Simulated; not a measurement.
**MoRu3: one candidate of a structure search**

Aim: relax a trial structure of MoRu3 and see where it ends.

Method: DFT PBE, scalar-relativistic, plane waves, PAW.

## (1) The system as given

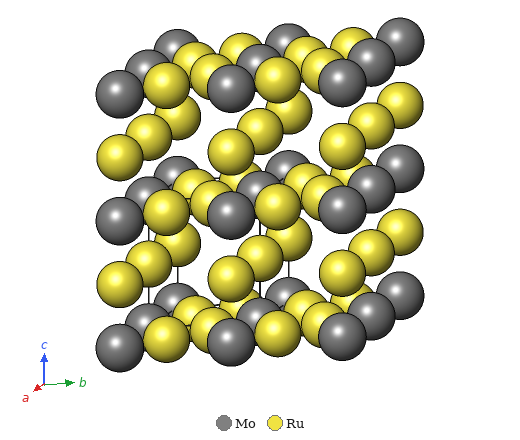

The starting structure, seen slightly off an axis (molybdenum grey, ruthenium yellow). 2×2×2 cells are drawn. Atoms on the faces are drawn again on the opposite ones.

Structure file:

```cif
data_structure
_symmetry_space_group_name_H-M 'P6/mmm'
_symmetry_Int_Tables_number 191
_cell_length_a 3.8533
_cell_length_b 3.8533
_cell_length_c 4.3068
_cell_angle_alpha 90.000
_cell_angle_beta 90.000
_cell_angle_gamma 120.000
_cell_volume 55.38
loop_
_atom_site_label
_atom_site_type_symbol
_atom_site_symmetry_multiplicity
_atom_site_Wyckoff_symbol
_atom_site_fract_x
_atom_site_fract_y
_atom_site_fract_z
_atom_site_occupancy
Mo1 Mo 1 a 0.00000 0.00000 0.00000 1
Ru1 Ru 2 c 0.66667 0.33333 0.00000 1
Ru2 Ru 1 b 0.00000 0.00000 0.50000 1
```

A structure generator made this guess: random cell by space group and Wyckoff sites (P6/mmm, No. 191). The dimensions are guesses.

## (2) The guess as it stands, on a coarse mesh

input.yaml reads:

```yaml
crystal:
  lattice:
    - [3.85328757, 0.0, 0.0]
    - [-1.92664378, 3.33704492, 0.0]
    - [0.0, 0.0, 4.30676066]
  atoms:
    - { symbol: Mo, position: [0.0, 0.0, 0.0] }
    - { symbol: Ru, position: [0.66666667, 0.33333333, 0.0] }
    - { symbol: Ru, position: [0.33333333, 0.66666667, 0.0] }
    - { symbol: Ru, position: [0.0, 0.0, 0.5] }
basis:
  ecutwfc: 420
kpoints:
  mp_grid: { grid: [6, 6, 4] }
hamiltonian:
  xc: pbe
scf:
  occupations: { method: gaussian, width: 0.1 }
  lower_state_search: "off"
output:
  forces: true
  stress: true
  eigenvalues: true
```

Launch:

```sh
$ dft run input.yaml --threads 1 --pin off --max-ram 2560MiB --backend cpu --events-out ev --progress --plain --runs-dir out
```

Log, cut to the lines that bear on the results:

```text
[...]
SCF converged after 8 iterations
Free energy (F): -22577.008323 eV
[...]
E sigma→0 (E₀):  -22576.996214 eV
Entropy (-TS):   -0.024219 eV (-6.055 meV/atom)
Fermi energy:    23.360689 eV
[...]
--- Forces (eV/Å), atoms counted from 1 ---
  atom   1  Mo    -0.00000000    -0.00000000     0.00000000
  atom   2  Ru    -0.00000000     0.00000000     0.00000000
  atom   3  Ru     0.00000000    -0.00000000     0.00000000
  atom   4  Ru     0.00000000     0.00000000     0.00000000
[...]
--- Stress (GPa, compression-positive) ---
      173.803084       0.000000       0.000000
        0.000000     173.803084       0.000000
        0.000000       0.000000      70.992054
  P = ⅓ Tr σ = 139.5327 GPa (1395.327 kbar)
--- Band table (eV; the first three rows and the last of 21) ---
[...]
```

Wall time 2.7 s (1 thread of Arm Neoverse V2, shared host); peak memory 0.33 GiB.

Read-out: pressure 139.5 GPa, largest force 0.00 eV/Å, gap on this mesh none (metal). A guess like this is first relaxed loosely on the coarse mesh.

## (3) A loose first relaxation

input.yaml: that of step 2 with these lines changed.

```diff
@@ -23 +23,6 @@
   eigenvalues: true
+relax:
+  adjacent_minimum: "off"
+  f_tol: 0.04
+  max_steps: 70
+  cell: { stress_tol: 0.4 }
```

Launch:

```sh
$ dft run input.yaml --threads 1 --pin off --max-ram 2560MiB --backend cpu --events-out ev --progress --plain --runs-dir out
```

Log:

```text
Warning: RAYON_NUM_THREADS=1 ignored (pool sized by the plan → 1); use --threads N
Engine: dft, aarch64-unknown-linux-gnu
Pseudopotentials: kind: paw
Pseudopotential: Mo, paw, valence charge 14, recommended cutoff 420 eV (normal), Mo.paw
Pseudopotential: Ru, paw, valence charge 16, recommended cutoff 420 eV (normal), Ru.paw
Functional definition: PBE
  parameter kappa = 0.804
  parameter beta = 0.06672455060314922
  exchange = pbe_x(kappa = kappa, mu = beta*pi^2/3)
  correlation = pbe_c(beta = beta)
Crystal: 4 atoms, lattice volume = 55.379 Å³
Basis set: ecut = 420 eV, 1119 PW (Γ), exchange–correlation on 54×54×60 points (8 copies of the dense FFT grid, shifted against one another)
Bands: 38, of which v1, the nominal top of the filled ones, is band 31 counted from 1 (30 counted from 0)
Symmetry: 24 space group operations
Space group: P6/mmm (ITA 191), of the structure as read, at distance tolerance 3.8e-5 Å
k-points: 21 of 144
Non-local potential: Mo, projectors of the file, l = 0: 3, l = 1: 2, l = 2: 2, l = 3: 1
Non-local potential: Ru, projectors of the file, l = 0: 3, l = 1: 2, l = 2: 2, l = 3: 1
PAW form: soft (Blöchl's): semilocal exchange-correlation on the pseudo side does not see the compensation charge
PAW one-centre angular grid: Mo, 590 points (default); XC on 64 Gauss nodes
PAW one-centre angular grid: Ru, 590 points (default); XC on 64 Gauss nodes
Initial density: superposition of atomic densities (neutral atoms: chi_scale 0, normalization atom), corrected by the library's trained network
Initial wavefunctions: pseudopotential atomic-orbital guess
Functional: x = pbe(κ = 0.804, μ = 0.2195149727645171), c = pbe(β = 0.06672455060314922)
SCF iter   1: F=—  HF=-22577.123117 eV  |F-HF|=—  |Δ(HF+E_count)|=         —  Δρ=3.16e-2  dr2=1.14e0  ethr=1.77e-3  ⟨swp⟩=6.1  Hψ=3111  notcnv=0
preconditioner: auto → Kerker (q_TF=auto, 2.780 Å⁻¹)  [metal: Δε(μ)=0.090 eV  Ē_g=6.245 eV  σ=0.100 eV  W_gap=0.45  n_scr=20 (ndim 8)  ℏωp=27.3 eV  f_vac=0.000  D(μ)=2.01/eV (n_scr^D=20)]
SCF iter   2: F=—  HF=-22577.050995 eV  |F-HF|=—  |Δ(HF+E_count)|=   7.21e-2  Δρ=1.53e-2  dr2=3.01e-1  ethr=1.77e-3  ⟨swp⟩=1.2  Hψ=970  notcnv=0
SCF iter   3: F=—  HF=-22577.011559 eV  |F-HF|=—  |Δ(HF+E_count)|=   3.94e-2  Δρ=3.21e-3  dr2=1.07e-2  ethr=4.85e-4  ⟨swp⟩=1.8  Hψ=811  notcnv=0  defer=3
SCF iter   4: F=—  HF=-22577.008445 eV  |F-HF|=—  |Δ(HF+E_count)|=   3.11e-3  Δρ=1.14e-3  dr2=1.54e-3  ethr=1.73e-5  ⟨swp⟩=2.2  Hψ=1163  notcnv=0  defer=3
SCF iter   5: F=—  HF=-22577.008269 eV  |F-HF|=—  |Δ(HF+E_count)|=   1.76e-4  Δρ=7.12e-4  dr2=4.65e-4  ethr=2.48e-6  ⟨swp⟩=2.1  Hψ=985  notcnv=0  defer=3
SCF iter   6: F=—  HF=-22577.008247 eV  |F-HF|=—  |Δ(HF+E_count)|=   2.19e-5  Δρ=2.14e-4  dr2=4.67e-5  ethr=7.50e-7  ⟨swp⟩=1.3  Hψ=785  notcnv=0  defer=3
SCF iter   7: F=—  HF=-22577.008323 eV  |F-HF|=—  |Δ(HF+E_count)|=   7.61e-5  Δρ=2.57e-5  dr2=3.78e-7  ethr=7.53e-8  ⟨swp⟩=1.7  Hψ=876  notcnv=0  defer=13
SCF iter   8: F=-22577.008323 eV  HF=-22577.008323 eV  |F-HF|=1.36e-9  |Δ(HF+E_count)|=   6.97e-9  Δρ=5.50e-6  dr2=8.61e-9  ethr=1.61e-10  ⟨swp⟩=9.8  Hψ=3693  notcnv=0
SCF 1 converged in 8 iterations: F = -22577.008323 eV  dr2 = 8.61e-9
relax step   1: F+E_penalty+E_count = -22577.00832308 eV  Δ(F+E_penalty+E_count) = +0.000e0 eV  max|allowed force component| = 1.804e-16 eV/Å  Δτ_max = 0.0000 Å  P = +139.533 GPa  Ω = 55.379 Å³  (8 SCF iters, dr2 threshold 1.00e-7 eV, accepted)
Crystal: 4 atoms, lattice volume = 62.328 Å³
Basis set: ecut = 420 eV, 1215 PW (Γ), exchange–correlation on 54×54×60 points (8 copies of the dense FFT grid, shifted against one another)
Initial density: handed on by an earlier stage of this run
Initial wavefunctions: those handed on with the density
iter 1 solved again at ethr=1.49e-3 eV; its pass at ethr=3.10e-3 eV (dr2=9.24e-1 eV) is discarded
SCF iter   1: F=—  HF=-22581.994590 eV  |F-HF|=—  |Δ(HF+E_count)|=         —  Δρ=2.50e-2  dr2=9.21e-1  ethr=1.49e-3  ⟨swp⟩=1.0  Hψ=4158  notcnv=0
preconditioner: auto → Kerker (q_TF=auto, 2.726 Å⁻¹)  [metal: Δε(μ)=0.018 eV  Ē_g=5.423 eV  σ=0.100 eV  W_gap=0.10  n_scr=20 (ndim 8)  ℏωp=25.8 eV  f_vac=0.000  D(μ)=5.96/eV (n_scr^D=70)]
SCF iter   2: F=—  HF=-22581.942019 eV  |F-HF|=—  |Δ(HF+E_count)|=   5.26e-2  Δρ=1.13e-2  dr2=2.22e-1  ethr=1.49e-3  ⟨swp⟩=1.0  Hψ=798  notcnv=0
SCF iter   3: F=—  HF=-22581.919168 eV  |F-HF|=—  |Δ(HF+E_count)|=   2.29e-2  Δρ=2.28e-3  dr2=8.24e-3  ethr=3.58e-4  ⟨swp⟩=1.3  Hψ=808  notcnv=0
SCF iter   4: F=—  HF=-22581.917541 eV  |F-HF|=—  |Δ(HF+E_count)|=   1.63e-3  Δρ=6.64e-4  dr2=5.72e-4  ethr=1.33e-5  ⟨swp⟩=1.5  Hψ=932  notcnv=0
SCF iter   5: F=—  HF=-22581.917452 eV  |F-HF|=—  |Δ(HF+E_count)|=   8.93e-5  Δρ=2.35e-4  dr2=4.75e-5  ethr=9.22e-7  ⟨swp⟩=2.0  Hψ=1114  notcnv=0  defer=1
SCF iter   6: F=—  HF=-22581.917481 eV  |F-HF|=—  |Δ(HF+E_count)|=   2.93e-5  Δρ=9.17e-5  dr2=7.86e-6  ethr=7.66e-8  ⟨swp⟩=2.4  Hψ=1072  notcnv=0  defer=1
SCF iter   7: F=-22581.917481 eV  HF=-22581.917481 eV  |F-HF|=6.00e-8  |Δ(HF+E_count)|=   1.15e-7  Δρ=1.88e-5  dr2=2.64e-7  ethr=6.45e-10  ⟨swp⟩=6.1  Hψ=3712  notcnv=0
SCF 2 converged in 7 iterations: F = -22581.917481 eV  dr2 = 2.64e-7
relax step   2: F+E_penalty+E_count = -22581.91748092 eV  Δ(F+E_penalty+E_count) = -4.909e0 eV  max|allowed force component| = 5.551e-17 eV/Å  Δτ_max = 0.0000 Å  P = +72.406 GPa  Ω = 62.328 Å³  energy of the carried Pulay correction = -3.926e-3 eV  (7 SCF iters, dr2 threshold 4.00e-7 eV, accepted)
Crystal: 4 atoms, lattice volume = 70.081 Å³
Basis set: ecut = 420 eV, 1377 PW (Γ), exchange–correlation on 54×54×60 points (8 copies of the dense FFT grid, shifted against one another)
iter 1 solved again at ethr=1.04e-3 eV; its pass at ethr=3.10e-3 eV (dr2=6.44e-1 eV) is discarded
SCF iter   1: F=—  HF=-22584.503514 eV  |F-HF|=—  |Δ(HF+E_count)|=         —  Δρ=1.94e-2  dr2=6.43e-1  ethr=1.04e-3  ⟨swp⟩=1.0  Hψ=4008  notcnv=0
preconditioner: auto → Kerker (q_TF=auto, 2.673 Å⁻¹)  [metal: Δε(μ)=0.016 eV  Ē_g=4.689 eV  σ=0.100 eV  W_gap=0.09  n_scr=20 (ndim 8)  ℏωp=24.3 eV  f_vac=0.004  D(μ)=6.17/eV (n_scr^D=70)]
SCF iter   2: F=—  HF=-22584.469603 eV  |F-HF|=—  |Δ(HF+E_count)|=   3.39e-2  Δρ=8.81e-3  dr2=1.53e-1  ethr=1.04e-3  ⟨swp⟩=1.0  Hψ=798  notcnv=0
SCF iter   3: F=—  HF=-22584.456289 eV  |F-HF|=—  |Δ(HF+E_count)|=   1.33e-2  Δρ=1.66e-3  dr2=4.22e-3  ethr=2.46e-4  ⟨swp⟩=1.0  Hψ=798  notcnv=0
SCF iter   4: F=—  HF=-22584.455538 eV  |F-HF|=—  |Δ(HF+E_count)|=   7.52e-4  Δρ=5.26e-4  dr2=5.93e-4  ethr=6.81e-6  ⟨swp⟩=2.1  Hψ=1064  notcnv=0
SCF iter   5: F=—  HF=-22584.455461 eV  |F-HF|=—  |Δ(HF+E_count)|=   7.69e-5  Δρ=2.48e-4  dr2=7.65e-5  ethr=9.56e-7  ⟨swp⟩=1.9  Hψ=912  notcnv=0
SCF iter   6: F=—  HF=-22584.455441 eV  |F-HF|=—  |Δ(HF+E_count)|=   1.96e-5  Δρ=7.19e-5  dr2=7.15e-6  ethr=1.23e-7  ⟨swp⟩=2.0  Hψ=977  notcnv=0
SCF iter   7: F=-22584.455442 eV  HF=-22584.455442 eV  |F-HF|=7.16e-8  |Δ(HF+E_count)|=   5.32e-7  Δρ=1.31e-5  dr2=1.72e-7  ethr=6.45e-10  ⟨swp⟩=5.0  Hψ=3488  notcnv=0
the search or the solves at the SCF's close seem to have found levels that the self-consistency loop had missed (the run counts 1). By its estimate they hold under 1e-12 electrons; where the run keeps them, the occupations were computed again with them
SCF 3 converged in 7 iterations: F = -22584.455442 eV  dr2 = 1.72e-7
relax step   3: F+E_penalty+E_count = -22584.45544170 eV  Δ(F+E_penalty+E_count) = -2.538e0 eV  max|allowed force component| = 1.480e-16 eV/Å  Δτ_max = 0.0000 Å  P = +29.209 GPa  Ω = 70.081 Å³  energy of the carried Pulay correction = -7.797e-3 eV  (7 SCF iters, dr2 threshold 4.00e-7 eV, accepted)
[... 15 lines left out ...]
relax step   4: F+E_penalty+E_count = -22585.24050605 eV  Δ(F+E_penalty+E_count) = -7.851e-1 eV  max|allowed force component| = 3.701e-17 eV/Å  Δτ_max = 0.0000 Å  P = +3.606 GPa  Ω = 77.353 Å³  energy of the carried Pulay correction = -1.102e-2 eV  (9 SCF iters, dr2 threshold 4.00e-7 eV, accepted)
[... 10 lines left out ...]
relax step   5: F+E_penalty+E_count = -22585.25995159 eV  Δ(F+E_penalty+E_count) = -1.945e-2 eV  max|allowed force component| = 7.401e-17 eV/Å  Δτ_max = 0.0000 Å  P = +0.579 GPa  Ω = 78.703 Å³  energy of the carried Pulay correction = -1.158e-2 eV  (5 SCF iters, dr2 threshold 4.00e-7 eV, accepted)
[... 9 lines left out ...]
relax step   6: F+E_penalty+E_count = -22585.26038850 eV  Δ(F+E_penalty+E_count) = -4.369e-4 eV  max|allowed force component| = 1.318e-16 eV/Å  Δτ_max = 0.0000 Å  P = -0.082 GPa  Ω = 78.941 Å³  energy of the carried Pulay correction = -1.168e-2 eV  (5 SCF iters, dr2 threshold 4.00e-7 eV, accepted)
[... 12 lines left out ...]
relax step   7: F+E_penalty+E_count = -22585.38117501 eV  Δ(F+E_penalty+E_count) = -1.208e-1 eV  max|allowed force component| = 9.252e-17 eV/Å  Δτ_max = 0.0000 Å  P = +2.846 GPa  Ω = 78.941 Å³  stress off target by 3.53e0 GPa  SCF on the basis re-selected at this cell (its energy is not comparable with the rows above)  (7 SCF iters)
[... 10 lines left out ...]
relax step   8: F+E_penalty+E_count = -22585.39369487 eV  Δ(F+E_penalty+E_count) = -1.252e-2 eV  max|allowed force component| = 3.701e-17 eV/Å  Δτ_max = 0.0000 Å  P = +0.504 GPa  Ω = 80.057 Å³  energy of the carried Pulay correction = -3.729e-4 eV  (5 SCF iters, dr2 threshold 4.00e-7 eV, accepted)
[... 9 lines left out ...]
relax step   9: F+E_penalty+E_count = -22585.39405033 eV  Δ(F+E_penalty+E_count) = -3.555e-4 eV  max|allowed force component| = 3.238e-17 eV/Å  Δτ_max = 0.0000 Å  P = +0.019 GPa  Ω = 80.297 Å³  energy of the carried Pulay correction = -4.602e-4 eV  (4 SCF iters, dr2 threshold 4.00e-7 eV, accepted)
iter 1 solved again at ethr=2.67e-7 eV; its pass at ethr=3.10e-3 eV (dr2=1.66e-4 eV) is discarded
SCF iter   1: F=—  HF=-22585.394370 eV  |F-HF|=—  |Δ(HF+E_count)|=         —  Δρ=7.45e-5  dr2=4.75e-7  ethr=2.67e-7  ⟨swp⟩=4.3  Hψ=5170  notcnv=0
preconditioner: auto → LDOS  [metal: Δε(μ)=0.040 eV  Ē_g=3.926 eV  σ=0.100 eV  W_gap=0.22  n_scr=20 (ndim 8)  ℏωp=22.7 eV  f_vac=0.017  D(μ)=7.43/eV (n_scr^D=84)  β→1.0]
SCF iter   2: F=—  HF=-22585.394454 eV  |F-HF|=—  |Δ(HF+E_count)|=   8.37e-5  Δρ=1.36e-5  dr2=1.26e-7  ethr=7.66e-10  ⟨swp⟩=2.1  Hψ=1476  notcnv=0
SCF iter   3: F=—  HF=-22585.394454 eV  |F-HF|=—  |Δ(HF+E_count)|=   3.71e-8  Δρ=4.76e-6  dr2=1.31e-8  ethr=2.03e-10  ⟨swp⟩=2.0  Hψ=1354  notcnv=0
SCF iter   4: F=-22585.394454 eV  HF=-22585.394454 eV  |F-HF|=2.95e-10  |Δ(HF+E_count)|=   1.12e-8  Δρ=9.25e-7  dr2=9.99e-10  ethr=4.13e-12  ⟨swp⟩=5.1  Hψ=3063  notcnv=0
SCF 10 converged in 4 iterations: F = -22585.394454 eV  dr2 = 9.99e-10
relax step  10: F+E_penalty+E_count = -22585.39445370 eV  Δ(F+E_penalty+E_count) = -4.034e-4 eV  max|allowed force component| = 8.327e-17 eV/Å  Δτ_max = 0.0000 Å  P = +0.002 GPa  Ω = 80.297 Å³  stress off target by 1.40e-2 GPa  SCF on the basis re-selected at this cell (its energy is not comparable with the rows above)  (4 SCF iters)
basis re-selected at this cell: Δ(F+E_penalty+E_count) = -4.034e-4 eV, ΔP = -0.017 GPa vs the last step (what re-selecting the basis moved, of the pressure what is left beyond the Pulay correction that the steps carried, after the strain that the cell walked since its last selection, with what the two solves' SCF thresholds leave and, on support functions, any second-order correction that the steps lacked; it is no measure of the basis error at this ecutwfc). This SCF's stress stands 1.40e-2 GPa from its target on what of the cell is left free (relax.cell.stress_tol is 4.00e-1 GPa) and its largest allowed force component is 8.33e-17 eV/Å (relax.f_tol is 4.00e-2 eV/Å): within both
SCF converged after 4 iterations
Free energy (F): -22585.394454 eV
Harris-Foulkes:  -22585.394454 eV  (|F-HF|=2.95e-10)
Internal energy: -22585.357293 eV  (E = F + TS)
E sigma→0 (E₀):  -22585.375873 eV
Entropy (-TS):   -0.037161 eV (-9.290 meV/atom)
Fermi energy:    14.511362 eV
--- Per-component energies (eV) ---
  E_band       = -705.606315
  E_kinetic    = 1985.687173
  E_local      = -7246.692193  (includes V_loc(G=0)·N_el)
  E_nonlocal   = 1183.417820
  E_hartree    = 2563.038523
  E_xc         = -748.785998
  E_vxc        = -937.877280  (∫ρ·V_xc dr)
  E_paw        = -13588.267950  (= ΣΔE_a)
  E_vpaw       = -816.219589  (= ΣTr[D̂ρ^β])
  E_aug_tail   = -0.000498  (compensation charges beyond the density's cutoff)
  E_ewald      = -6733.754170
  E_smearing   = -0.037161  (= −TS)
  E_closure    = 0.000000  (closes the sum)
  Σ components = -22585.394454   (vs F -22585.394454, Δ=0.00e0)
--- Forces (eV/Å), atoms counted from 1 ---
  atom   1  Mo    -0.00000000     0.00000000     0.00000000
  atom   2  Ru     0.00000000     0.00000000     0.00000000
  atom   3  Ru    -0.00000000     0.00000000     0.00000000
  atom   4  Ru    -0.00000000    -0.00000000     0.00000000
  max |Σ_I F_I| component: 3.70e-17 eV/Å
--- Stress (GPa, compression-positive) ---
       -0.004182      -0.000000       0.000000
        0.000000      -0.004182       0.000000
        0.000000       0.000000       0.014000
  P = ⅓ Tr σ = 0.0019 GPa (0.019 kbar)
--- Band table (eV; the first three rows and the last of 21) ---
  k-point 0: bands = ["-58.0537", "-57.9098", "-57.6730", "-46.5482", "-28.3430", "-28.3430", "-28.3372", "-27.9360", "-27.8382", "-27.8382", "-27.8106", "-27.5159", "-27.5159", "-20.6518", "-20.5848", "-20.5848", "8.4481", "9.4946", "10.4676", "10.4676", "11.4548", "12.2047", "12.2047", "12.2502", "12.2502", "12.4055", "12.4055", "12.8429", "12.8429", "14.2940", "14.4737", "14.4737", "14.8257", "14.8257", "16.4718", "17.0891", "17.5844", "17.5844"]
  k-point 1: bands = ["-58.0537", "-57.9098", "-57.6721", "-46.5547", "-28.3430", "-28.3430", "-28.2452", "-27.9382", "-27.8372", "-27.8372", "-27.8107", "-27.5159", "-27.5159", "-20.8101", "-20.5885", "-20.5885", "8.6431", "10.5146", "10.9464", "10.9464", "11.7400", "11.8940", "11.8940", "12.3769", "12.3769", "12.3903", "12.3903", "13.1025", "13.1025", "14.3795", "14.3795", "14.4236", "14.4746", "14.4746", "14.6244", "16.6063", "16.6063", "17.0546"]
  k-point 2: bands = ["-58.0536", "-57.9098", "-57.6713", "-46.5611", "-28.3430", "-28.3430", "-28.1482", "-27.9423", "-27.8362", "-27.8362", "-27.8109", "-27.5159", "-27.5159", "-20.9705", "-20.5922", "-20.5922", "8.8242", "11.7416", "11.7416", "11.8541", "11.8541", "12.0294", "12.1387", "12.1387", "12.4120", "12.4120", "12.6751", "13.3370", "13.3567", "13.3567", "13.7505", "13.7505", "14.2499", "14.2499", "14.5617", "14.9869", "16.0412", "16.0412"]
  k-point 20: bands = ["-57.9817", "-57.9817", "-57.6712", "-46.5662", "-28.4012", "-28.1478", "-28.0965", "-28.0965", "-27.8771", "-27.8771", "-27.7355", "-27.5158", "-27.5158", "-20.9743", "-20.5990", "-20.5990", "9.7555", "9.7861", "9.7861", "11.1011", "11.1736", "11.1736", "12.2650", "12.2650", "13.3256", "13.6508", "13.6508", "13.8998", "13.8998", "14.2422", "14.8430", "14.9906", "15.4367", "15.4367", "15.7005", "16.5788", "16.5788", "17.0149"]
--- Relaxed structure (8 steps of the walk, 8 accepted, 2 SCFs on fresh bases) ---
  F+E_penalty+E_count = -22585.39445370 eV   max|allowed force component| = 8.327e-17 eV/Å   (the final SCF, on the basis selected at the relaxed cell)
  cell:  # Å, volume = 80.2971 Å³
    - [4.4696972752078175, -3.3485444245645203e-9, 0.0]
    - [-2.234848634703984, 3.8708713892303273, 0.0]
    - [0.0, 0.0, 4.6410133167339795]
  atoms:
    - { symbol: Mo, position: [-1.4719748339146396e-34, -4.448759417901577e-35, 0.0] }
    - { symbol: Ru, position: [0.6666666666666666, 0.33333333333333326, 0.0] }
    - { symbol: Ru, position: [0.33333333333333337, 0.6666666666666667, 0.0] }
    - { symbol: Ru, position: [2.919902319714038e-35, 8.416571872874252e-36, 0.5] }
```

Run time: 32 s. Hardware: 1 thread of Arm Neoverse V2, shared host; peak memory 0.37 GiB.

Step by step:

```
step  E - E(step 1) (eV/cell)  largest force component (eV/Å)  pressure (GPa)  volume (Å³)
   1                   0.0000                          0.0000          139.53        55.38
   2                  -4.9092                          0.0000           72.41        62.33
   3                  -7.4471                          0.0000           29.21        70.08
   4                  -8.2322                          0.0000            3.61        77.35
   5                  -8.2516                          0.0000            0.58        78.70
   6                  -8.2521                          0.0000           -0.08        78.94
   7                  -8.3729                          0.0000            2.85        78.94
   8                  -8.3854                          0.0000            0.50        80.06
   9                  -8.3857                          0.0000            0.02        80.30
  10                  -8.3861                          0.0000            0.00        80.30
```

Step 1 is the start. Steps 7, 10 each repeat the geometry before them on a plane-wave basis chosen anew, so the energy can jump there without any move.

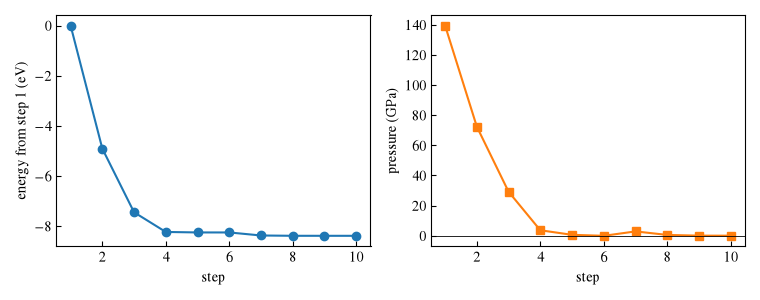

Energy and pressure along the relaxation.

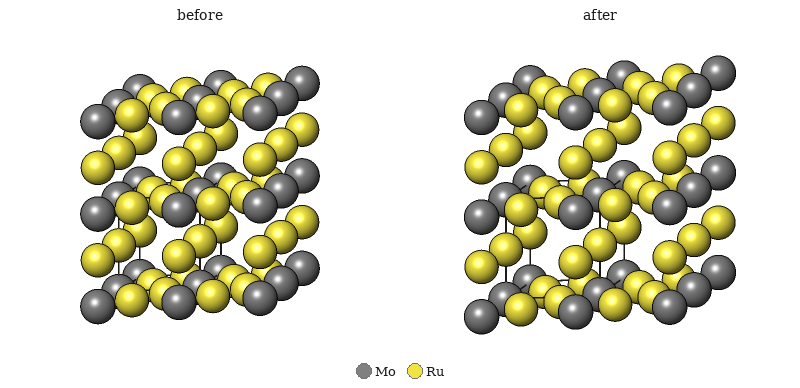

Before and after, at one scale.

|  | before | after | change |
| --- | --- | --- | --- |
| a (Å) | 3.853 | 4.470 | +16.0 % |
| b (Å) | 3.853 | 4.470 | +16.0 % |
| c (Å) | 4.307 | 4.641 | +7.8 % |
| volume (Å³/atom) | 13.84 | 20.07 | +45.0 % |
| shortest distance (Å) | 2.153 | 2.321 | +7.8 % |
| space group (0.01 Å) | P6/mmm | P6/mmm | same |

Forces and stress were held to the start's 24 operations: a distortion of lower symmetry was not tested.

[end of part 1 of 2]
